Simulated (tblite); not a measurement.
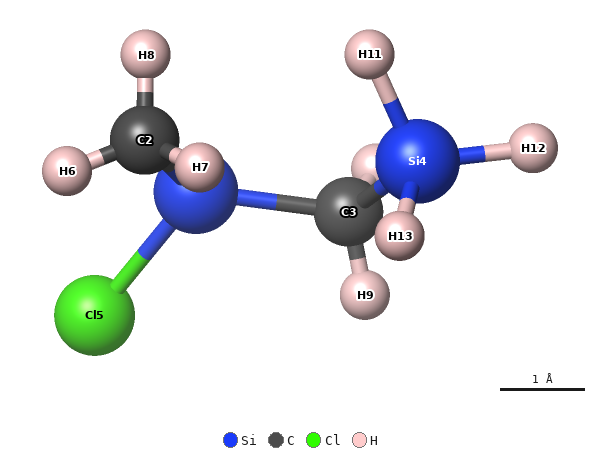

**Figure 1.** The structure as given in the input (ball-and-stick view, seen at a tilt; atoms are numbered from 1 in the order of the input). Bond lengths as drawn: Cl–Si 2.15 Å, C–H 1.02 to 1.05 Å, C–Si 1.82 to 1.85 Å and H–Si 1.41 to 1.45 Å.

Geometry relaxation of C2H8ClSi2 (part 1 of 2)

- system: C2H8ClSi2, multiplicity 2
- method: GFN2-xTB geometry optimisation, gas phase (tblite 0.8.0)

**Input file**
```
{"job": {"kind": "relax", "xc": "GFN2-xTB", "basis": "xTB"}, "charge": 0, "multiplicity": 2}
Si    -0.091546     0.107839    -0.232712
C     -0.448534     0.236492     1.565903
C      1.654072    -0.307589    -0.693212
Si     2.704500    -0.342151     0.795936
Cl    -1.620175    -0.810216    -1.433609
H     -1.410996    -0.047002     1.731911
H      0.212623    -0.403046     2.073779
H     -0.270739     1.206513     1.848795
H      1.670816    -1.227763    -1.141310
H      1.990176     0.414374    -1.371355
H      2.382570     0.815655     1.611101
H      4.070279    -0.296760     0.439385
H      2.439606    -1.500186     1.546248
```

The first line tells a small driver script what to run in tblite; the rest is the geometry in Å.

Hardware: 1 CPU thread, shared host.

Command:
```bash
OMP_NUM_THREADS=1 python <driver script> task.json out
```

**Log**
```
step      E/eV     max force
  0    -443.82677    2.828
  1    -444.24174    2.110
  2    -444.42925    0.913
  3    -444.47108    0.615
  4    -444.50150    0.501
  5    -444.52241    0.316
  6    -444.53545    0.320
  7    -444.54880    0.281
  8    -444.56196    0.329
  9    -444.57423    0.292
 10    -444.58470    0.244
 11    -444.59276    0.228
 12    -444.59875    0.270
 13    -444.60412    0.244
 14    -444.60879    0.175
 15    -444.61325    0.178
 16    -444.61854    0.271
 17    -444.62384    0.289
 18    -444.62735    0.199
 19    -444.62910    0.105
 20    -444.63002    0.095
 21    -444.63092    0.123
 22    -444.63215    0.141
 23    -444.63362    0.127
 24    -444.63534    0.117
 25    -444.63734    0.145
 26    -444.63940    0.132
 27    -444.64092    0.114
 28    -444.64193    0.082
 29    -444.64277    0.069
 30    -444.64363    0.091
 31    -444.64455    0.086
 32    -444.64545    0.076
 33    -444.64634    0.083
 34    -444.64732    0.096
 35    -444.64834    0.109
 36    -444.64909    0.081
 37    -444.64953    0.039
 38    -444.64983    0.044
 39    -444.65018    0.045
 40    -444.65068    0.054
 41    -444.65120    0.046
 42    -444.65161    0.042
 43    -444.65193    0.043
 44    -444.65224    0.045
 45    -444.65258    0.046
 46    -444.65298    0.042
 47    -444.65342    0.049
 48    -444.65389    0.056
 49    -444.65431    0.058
 50    -444.65471    0.058
 51    -444.65523    0.059
 52    -444.65596    0.085
 53    -444.65688    0.096
 54    -444.65793    0.067
 55    -444.65889    0.067
 56    -444.65962    0.064
 57    -444.65997    0.160
 58    -444.66097    0.127
 59    -444.66191    0.059
 60    -444.66340    0.063
 61    -444.66448    0.089
 62    -444.66534    0.076
 63    -444.66609    0.072
 64    -444.66677    0.059
 65    -444.66723    0.053
 66    -444.66763    0.049
 67    -444.66816    0.051
 68    -444.66869    0.058
 69    -444.66915    0.043
 70    -444.66942    0.050
 71    -444.66949    0.067
 72    -444.66964    0.029
 73    -444.66971    0.019
 74    -444.66982    0.014
 75    -444.66987    0.016
 76    -444.66990    0.015
 77    -444.66993    0.019
 78    -444.66997    0.018
 79    -444.67001    0.016
 80    -444.67004    0.013
 81    -444.67005    0.010
 82    -444.67007    0.012
 83    -444.67008    0.011
 84    -444.67011    0.016
 85    -444.67015    0.020
 86    -444.67019    0.021
 87    -444.67024    0.017
 88    -444.67030    0.019
 89    -444.67035    0.020
 90    -444.67040    0.017
 91    -444.67046    0.019
 92    -444.67052    0.016
 93    -444.67058    0.019
 94    -444.67064    0.022
 95    -444.67072    0.030
 96    -444.67086    0.043
 97    -444.67110    0.052
 98    -444.67147    0.050
 99    -444.67197    0.053
100    -444.67263    0.060
101    -444.67348    0.073
102    -444.67327    0.179
103    -444.67393    0.169
104    -444.67414    0.126
105    -444.67572    0.052
106    -444.67622    0.058
107    -444.67698    0.068
108    -444.67781    0.057
109    -444.67876    0.074
110    -444.67962    0.088
111    -444.68083    0.088
112    -444.68159    0.087
113    -444.68247    0.102
114    -444.68329    0.068
115    -444.68407    0.062
116    -444.68485    0.091
117    -444.68652    0.132
118    -444.68884    0.166
119    -444.69133    0.225
120    -444.68951    0.259
121    -444.69480    0.099
122    -444.69611    0.153
123    -444.69838    0.119
124    -444.70030    0.096
125    -444.70145    0.086
126    -444.70233    0.099
127    -444.70388    0.093
128    -444.70478    0.077
129    -444.70598    0.085
130    -444.70681    0.080
131    -444.70748    0.073
132    -444.70806    0.066
133    -444.70860    0.078
134    -444.70917    0.093
135    -444.70973    0.085
136    -444.71045    0.059
137    -444.71157    0.066
138    -444.71203    0.066
139    -444.71278    0.061
140    -444.71343    0.049
141    -444.71397    0.047
142    -444.71426    0.037
143    -444.71445    0.035
144    -444.71466    0.034
145    -444.71492    0.031
146    -444.71515    0.038
147    -444.71534    0.036
148    -444.71550    0.031
149    -444.71569    0.032
150    -444.71599    0.053
151    -444.71639    0.067
152    -444.71684    0.059
153    -444.71725    0.057
154    -444.71760    0.049
155    -444.71799    0.061
156    -444.71853    0.063
157    -444.71911    0.054
158    -444.71967    0.059
159    -444.72050    0.056
160    -444.72127    0.107
161    -444.72216    0.092
162    -444.72292    0.078
163    -444.72358    0.057
164    -444.72397    0.048
165    -444.72436    0.044
166    -444.72448    0.022
167    -444.72458    0.030
168    -444.72467    0.022
169    -444.72483    0.021
170    -444.72489    0.021
171    -444.72498    0.023
172    -444.72506    0.030
173    -444.72517    0.033
174    -444.72528    0.031
175    -444.72537    0.028
176    -444.72542    0.022
177    -444.72545    0.019
178    -444.72548    0.018
179    -444.72552    0.015
180    -444.72555    0.015
181    -444.72560    0.017
182    -444.72565    0.019
183    -444.72570    0.019
184    -444.72575    0.016
185    -444.72578    0.012
186    -444.72581    0.013
187    -444.72583    0.015
188    -444.72586    0.019
189    -444.72589    0.016
190    -444.72592    0.013
191    -444.72595    0.012
192    -444.72598    0.017
193    -444.72601    0.022
194    -444.72605    0.020
195    -444.72608    0.016
196    -444.72609    0.008
197    -444.72610    0.005
```

**Trajectory as extended XYZ (Å, eV, eV/Å), 26 frames, from step=0 to step=197**
```
13
Properties=species:S:1:pos:R:3:forces:R:3 step=0 energy=-443.82677
Si   -0.0915    0.1078   -0.2327   -1.5560   0.7330  -2.1800
C    -0.4485    0.2365    1.5659    1.0450  -0.8920  -0.8140
C     1.6541   -0.3076   -0.6932   -0.8390   0.7260   0.4320
Si    2.7045   -0.3422    0.7959    0.6800   0.9370   1.0320
Cl   -1.6202   -0.8102   -1.4336    0.6740   0.0800   0.6030
H    -1.4110   -0.0470    1.7319   -2.6510  -0.5940   0.7870
H     0.2126   -0.4030    2.0738    0.6950  -0.8160   0.9690
H    -0.2707    1.2065    1.8488    0.2070   2.1050   0.9600
H     1.6708   -1.2278   -1.1413    0.1590  -2.2600  -1.3480
H     1.9902    0.4144   -1.3714    0.6200   0.9130  -1.0860
H     2.3826    0.8157    1.6111    0.0720   0.2650   0.1790
H     4.0703   -0.2968    0.4394    1.1280   0.0030  -0.2900
H     2.4396   -1.5002    1.5462   -0.2340  -1.2000   0.7570
13
Properties=species:S:1:pos:R:3:forces:R:3 step=8 energy=-444.56196
Si   -0.1631    0.2542   -0.3428   -0.1390  -0.2060  -0.1440
C    -0.4858    0.2304    1.5336   -0.0680   0.0910   0.1630
C     1.6273   -0.3020   -0.7197    0.0420   0.0710  -0.0630
Si    2.7404   -0.3276    0.8270    0.0440   0.0020   0.0260
Cl   -1.5800   -0.8728   -1.3802    0.2480   0.0660   0.2060
H    -1.4948   -0.0445    1.8096   -0.2140  -0.0340  -0.1440
H     0.1838   -0.4328    2.0712    0.0580  -0.1740  -0.1280
H    -0.3067    1.2195    1.9337   -0.0240   0.1750   0.1020
H     1.6677   -1.2712   -1.2194   -0.1830  -0.0330   0.0880
H     2.0528    0.3934   -1.4398    0.0910   0.0830  -0.0360
H     2.4312    0.8541    1.6439    0.1150  -0.0700  -0.0560
H     4.1511   -0.3033    0.4326   -0.0290  -0.0280   0.0050
H     2.4586   -1.5510    1.5912    0.0600   0.0580  -0.0190
13
Properties=species:S:1:pos:R:3:forces:R:3 step=16 energy=-444.61854
Si   -0.1525    0.3097   -0.3238   -0.0550  -0.0190  -0.2650
C    -0.5360    0.2570    1.5368    0.0020   0.0010   0.0170
C     1.6291   -0.2680   -0.7292    0.0540   0.0030   0.1260
Si    2.7676   -0.3317    0.8046    0.0610  -0.0010   0.0700
Cl   -1.4937   -0.9459   -1.2902    0.0940   0.0420   0.0670
H    -1.5625   -0.0260    1.7434   -0.0440   0.0020  -0.0460
H     0.1221   -0.4742    1.9958   -0.0420  -0.0490   0.1490
H    -0.3518    1.2146    2.0103    0.0110   0.0060   0.0430
H     1.5737   -1.2589   -1.1892    0.0440   0.1140   0.0090
H     2.0923    0.3933   -1.4646   -0.0990  -0.0840   0.0240
H     2.5157    0.8529    1.6372    0.0310  -0.0610  -0.0640
H     4.1810   -0.3325    0.4150   -0.0600  -0.0330  -0.0500
H     2.4977   -1.5441    1.5947    0.0030   0.0810  -0.0820
13
Properties=species:S:1:pos:R:3:forces:R:3 step=24 energy=-444.63534
Si   -0.1528    0.3292   -0.3207    0.0960   0.0060  -0.0450
C    -0.5590    0.2623    1.5363   -0.0400  -0.0310   0.0370
C     1.6289   -0.2441   -0.7074    0.1030  -0.0360  -0.0030
Si    2.7949   -0.3262    0.7983    0.0330   0.0140   0.0380
Cl   -1.4397   -0.9836   -1.2512   -0.0580  -0.0440  -0.0520
H    -1.6004    0.0006    1.6837   -0.0990   0.0410   0.0460
H     0.0451   -0.5011    2.0198    0.0200  -0.0240   0.0260
H    -0.3702    1.2018    2.0424    0.0060   0.0220   0.0010
H     1.5736   -1.2352   -1.1594   -0.0220  -0.0400  -0.0080
H     2.0862    0.3884   -1.4664   -0.0320   0.0830   0.0090
H     2.5740    0.8610    1.6297    0.0420  -0.0250  -0.0170
H     4.1932   -0.3689    0.3591   -0.0510  -0.0070  -0.0140
H     2.5090   -1.5379    1.5766    0.0040   0.0420  -0.0180
13
Properties=species:S:1:pos:R:3:forces:R:3 step=32 energy=-444.64545
Si   -0.1417    0.3021   -0.3046   -0.0030   0.0450   0.0400
C    -0.6056    0.2567    1.5455    0.0080  -0.0030   0.0350
C     1.6496   -0.2363   -0.7022   -0.0410   0.0090   0.0310
Si    2.8281   -0.3176    0.7912    0.0120   0.0000  -0.0100
Cl   -1.4120   -1.0172   -1.2512   -0.0410  -0.0490  -0.0410
H    -1.6653    0.0592    1.6768   -0.0120  -0.0130  -0.0280
H    -0.0497   -0.5283    2.0538   -0.0130  -0.0450  -0.0100
H    -0.3838    1.1875    2.0548    0.0460   0.0540  -0.0260
H     1.6014   -1.2280   -1.1560    0.0200   0.0200  -0.0350
H     2.0790    0.4204   -1.4587   -0.0160  -0.0050   0.0280
H     2.6625    0.8749    1.6282    0.0200  -0.0360  -0.0460
H     4.2024   -0.4071    0.2931    0.0080   0.0040   0.0340
H     2.5180   -1.5202    1.5700    0.0130   0.0190   0.0270
13
Properties=species:S:1:pos:R:3:forces:R:3 step=40 energy=-444.65068
Si   -0.1560    0.2832   -0.2976    0.0340  -0.0080   0.0410
C    -0.6267    0.2538    1.5516    0.0070  -0.0220  -0.0170
C     1.6452   -0.2332   -0.6927   -0.0270   0.0260   0.0200
Si    2.8484   -0.3265    0.7816   -0.0010   0.0410   0.0140
Cl   -1.4076   -1.0462   -1.2629   -0.0110  -0.0240   0.0020
H    -1.6955    0.0980    1.6723    0.0170   0.0260  -0.0010
H    -0.1105   -0.5557    2.0661   -0.0080   0.0170  -0.0290
H    -0.3655    1.1822    2.0493    0.0120  -0.0280  -0.0020
H     1.6127   -1.2109   -1.1775    0.0060   0.0180  -0.0120
H     2.0605    0.4523   -1.4312    0.0120  -0.0060  -0.0010
H     2.7208    0.8786    1.6044   -0.0130   0.0050  -0.0220
H     4.2232   -0.4262    0.2830   -0.0320  -0.0270   0.0020
H     2.5336   -1.5034    1.5943    0.0050  -0.0170   0.0050
13
Properties=species:S:1:pos:R:3:forces:R:3 step=48 energy=-444.65389
Si   -0.1673    0.2650   -0.2943    0.0490   0.0060  -0.0040
C    -0.6451    0.2473    1.5504    0.0250   0.0060  -0.0360
C     1.6454   -0.2162   -0.6817   -0.0310   0.0140  -0.0120
Si    2.8570   -0.3245    0.7866   -0.0240   0.0150  -0.0370
Cl   -1.3948   -1.0954   -1.2495    0.0010  -0.0200   0.0100
H    -1.7213    0.1602    1.6644   -0.0030  -0.0140   0.0190
H    -0.1772   -0.5948    2.0567   -0.0250  -0.0110  -0.0010
H    -0.3302    1.1539    2.0547    0.0310   0.0060   0.0180
H     1.6259   -1.1781   -1.1969    0.0150  -0.0190   0.0160
H     2.0565    0.4900   -1.4035    0.0070   0.0160   0.0150
H     2.7631    0.9097    1.5704   -0.0070  -0.0350   0.0040
H     4.2174   -0.4785    0.2662    0.0090   0.0090  -0.0070
H     2.5533   -1.4924    1.6174   -0.0470   0.0270   0.0140
13
Properties=species:S:1:pos:R:3:forces:R:3 step=56 energy=-444.65962
Si   -0.1806    0.2409   -0.3034    0.0510  -0.0270   0.0050
C    -0.6526    0.2379    1.5412    0.0130  -0.0140   0.0140
C     1.6475   -0.1862   -0.6831   -0.0260   0.0210  -0.0140
Si    2.8553   -0.3191    0.7829   -0.0460   0.0120   0.0070
Cl   -1.3636   -1.1974   -1.1961   -0.0010  -0.0200  -0.0150
H    -1.7309    0.2707    1.6716    0.0240   0.0360  -0.0150
H    -0.2924   -0.6739    2.0140    0.0170  -0.0050   0.0180
H    -0.2206    1.0819    2.0685   -0.0030  -0.0160   0.0040
H     1.6642   -1.1293   -1.2329   -0.0130   0.0380  -0.0190
H     2.0590    0.5654   -1.3581   -0.0310  -0.0350  -0.0440
H     2.7986    0.9389    1.5282    0.0430   0.0120   0.0200
H     4.1955   -0.5546    0.2394    0.0060   0.0250   0.0380
H     2.5034   -1.4290    1.6686   -0.0360  -0.0260   0.0010
13
Properties=species:S:1:pos:R:3:forces:R:3 step=64 energy=-444.66677
Si   -0.1873    0.2114   -0.3178    0.0120   0.0030   0.0000
C    -0.6117    0.2206    1.5382   -0.0130   0.0180  -0.0020
C     1.6460   -0.1648   -0.7088   -0.0210  -0.0030   0.0010
Si    2.8095   -0.3082    0.7939    0.0000   0.0310  -0.0150
Cl   -1.3536   -1.2668   -1.1686    0.0170  -0.0060  -0.0010
H    -1.6793    0.3516    1.6873   -0.0060  -0.0160   0.0290
H    -0.3215   -0.7257    1.9921   -0.0200   0.0140   0.0060
H    -0.1011    1.0175    2.0690    0.0180  -0.0160  -0.0280
H     1.6873   -1.0941   -1.2794   -0.0120  -0.0070   0.0140
H     2.0471    0.6029   -1.3710   -0.0010   0.0020   0.0200
H     2.7966    0.9588    1.5280   -0.0070   0.0070  -0.0010
H     4.1567   -0.5691    0.2840    0.0280  -0.0310   0.0360
H     2.3938   -1.3879    1.6939    0.0070   0.0020  -0.0580
13
Properties=species:S:1:pos:R:3:forces:R:3 step=72 energy=-444.66964
Si   -0.1988    0.1885   -0.3206   -0.0030  -0.0020   0.0030
C    -0.6149    0.2119    1.5370    0.0130   0.0000  -0.0090
C     1.6429   -0.1441   -0.7130    0.0020   0.0050   0.0070
Si    2.8064   -0.2943    0.7885    0.0070  -0.0060   0.0040
Cl   -1.3253   -1.3312   -1.1496    0.0120  -0.0050  -0.0030
H    -1.6664    0.4233    1.7043   -0.0030   0.0100   0.0140
H    -0.3955   -0.7558    1.9840   -0.0070  -0.0190  -0.0040
H    -0.0298    0.9589    2.0618   -0.0070   0.0270   0.0080
H     1.6997   -1.0628   -1.2986    0.0010  -0.0090   0.0040
H     2.0332    0.6422   -1.3585   -0.0060   0.0120  -0.0100
H     2.8272    0.9806    1.5092   -0.0120   0.0000  -0.0070
H     4.1537   -0.6132    0.3111    0.0060   0.0000   0.0000
H     2.3503   -1.3577    1.6851   -0.0040  -0.0140  -0.0050
13
Properties=species:S:1:pos:R:3:forces:R:3 step=80 energy=-444.67004
Si   -0.1971    0.1928   -0.3189   -0.0020   0.0040   0.0050
C    -0.6134    0.2163    1.5390    0.0030  -0.0040  -0.0040
C     1.6435   -0.1455   -0.7130   -0.0080   0.0000   0.0000
Si    2.8070   -0.2967    0.7878    0.0000   0.0010   0.0010
Cl   -1.3200   -1.3260   -1.1543    0.0030  -0.0050   0.0030
H    -1.6675    0.4146    1.7089    0.0010   0.0060  -0.0020
H    -0.3822   -0.7498    1.9844   -0.0010   0.0030   0.0070
H    -0.0390    0.9727    2.0632   -0.0030   0.0010  -0.0010
H     1.6959   -1.0687   -1.2916    0.0000  -0.0090  -0.0100
H     2.0311    0.6358   -1.3661    0.0090   0.0060   0.0020
H     2.8132    0.9765    1.5114   -0.0050  -0.0030   0.0050
H     4.1592   -0.6048    0.3171    0.0000   0.0020  -0.0030
H     2.3519   -1.3708    1.6730    0.0020  -0.0030  -0.0020
```

The GFN2-xTB geometry optimisation behind this (13 atoms in its input) took 2.8 s on one thread of Intel Xeon 6975P-C. The machine was shared, so the time is rough.
